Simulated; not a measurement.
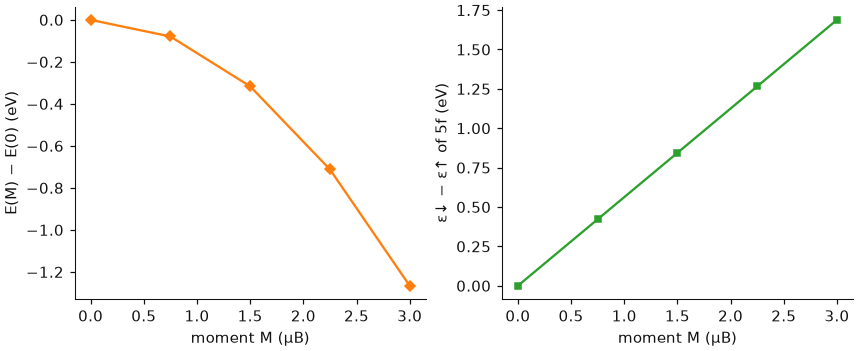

For Es in [Rn] 5f11 7s2, the spin moment of the 5f shell is fixed at a series of values. All numbers are computed, not measured: scalar-relativistic Kohn-Sham, PBE, spin-polarised, spherical densities, finite nucleus (the in-house radial solver). The plot shows the energy and the exchange splitting.

Q: What is the spin-polarisation energy, and which exchange integral follows?

A: The energy falls with the moment, to −1.27 eV at M = 3 μB, the largest moment run, in line with Hund's first rule (at fractional spins the functional's fractional-spin error adds to the fall). A fit E = −I M²/4 gives an exchange integral I of about 0.56 eV, and the exchange splitting grows nearly in proportion to M, to 1.69 eV (0.56 eV per μB).

Run times: 5 timed runs behind this took 0.4 to 0.45 s of wall time each (median 0.42 s), on one thread (processor not recorded).
